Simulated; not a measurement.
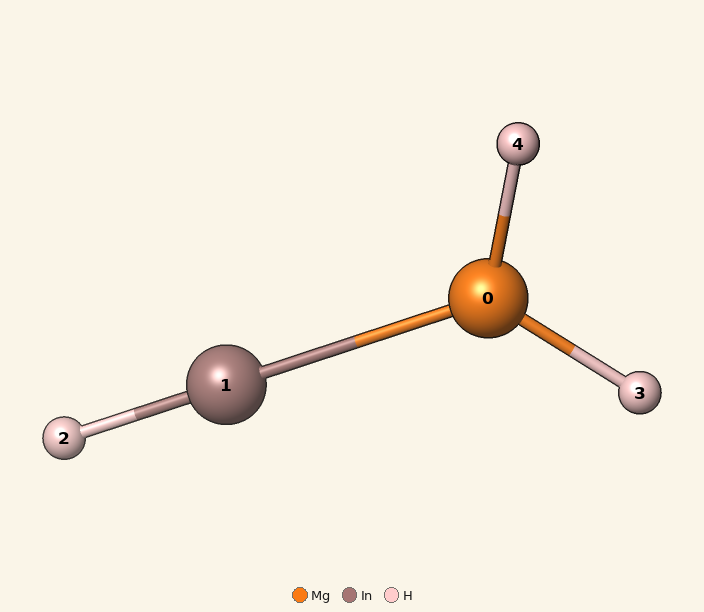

Starting geometry of the run. Atoms are numbered from 0, in the order of the input.

The calculation was set up as follows.

```yaml
crystal:
  periodic: [false, false, false]
  atoms:
    - {symbol: Mg, position_ang: [-0.116546, 0.870883, -0.604453]}
    - {symbol: In, position_ang: [0.187381, -1.410700, 0.978384]}
    - {symbol: H, position_ang: [0.376036, -2.822704, 1.959992]}
    - {symbol: H, position_ang: [-1.314089, 1.050001, -1.826013]}
    - {symbol: H, position_ang: [0.872495, 2.272581, -0.480190]}
basis:
  gaussian: {orbitals: def2-SVP}
hamiltonian: {xc: pbe, dispersion: d4}
relax: {f_tol: 0.03, max_steps: 250}
```

Command:

```sh
dft run in.yaml --threads 2 --pin off --events-out ev --progress --plain --max-ram 4352MiB
```

Output (its end):

```
mean field -10660.23953493 eV, -391.7565771388 hartree, gradient 2.0e-5 eV, S^2 0.000000; 1 other end points of the search recorded, 0 dependent functions left out
the calculation of the forces begins
reference -10660.23958451 eV, -391.7565789607 hartree; 18, 18 occupied and 41, 41 virtual orbitals, 669 factors
Total energy: -10660.32434814 eV, -391.7596939668 hartree
Atom 0 at    -0.491344     0.845320    -0.940713 Å, force     0.002058    -0.002497     0.003533 eV/Å
Atom 1 at    -0.092183    -1.461345     0.746703 Å, force    -0.003203     0.003441    -0.005021 eV/Å
Atom 2 at     1.140344    -1.721131     2.045887 Å, force     0.002319    -0.001787     0.003227 eV/Å
Atom 3 at    -1.314259     1.673825    -2.181373 Å, force    -0.001360    -0.000363    -0.001141 eV/Å
Atom 4 at     0.762720     0.623392     0.357215 Å, force     0.000187     0.001206    -0.000598 eV/Å
Dipole moment:    -0.014201    -0.094420     0.040477 e Å
```

Run time: the calculation behind this (5 atoms in its input) took 16 s of wall time on 2 threads of Intel Xeon 6975P-C. The host was shared, so the time is rough. The program was a development build.
